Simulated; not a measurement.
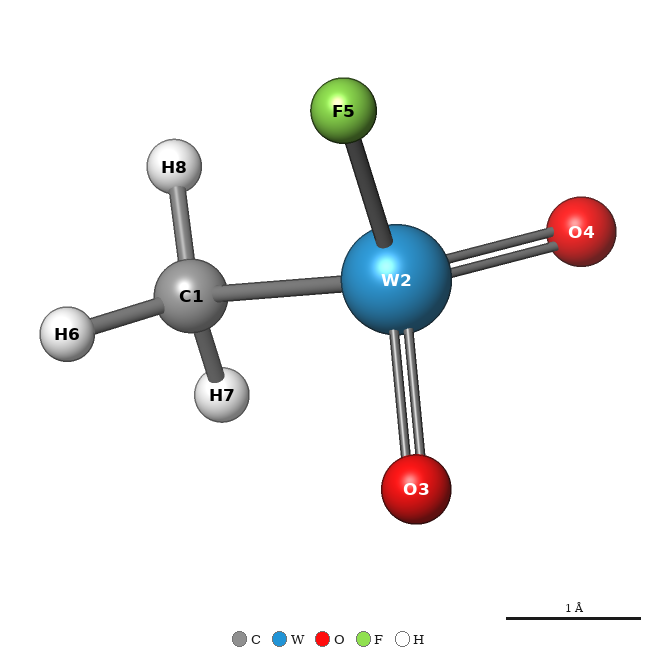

Numbered structure. Charge 0, singlet. The geometry was computed by an optimisation with PBE0-D4/def2-TZVP.

List the bonds and their lengths.

| bond | length (Å) |
| --- | --- |
| C1–W2 | 2.101 |
| C1–H6 | 1.094 |
| C1–H7 | 1.092 |
| C1–H8 | 1.094 |
| W2–O3 | 1.698 |
| W2–O4 | 1.698 |
| W2–F5 | 1.860 |

Run time: the PBE0-D4/def2-TZVP relaxation behind this (8 atoms in its input) took 13 s (wall time) on 4 threads of Intel Xeon Platinum 8488C. The host was shared with other jobs. The program was a development build.
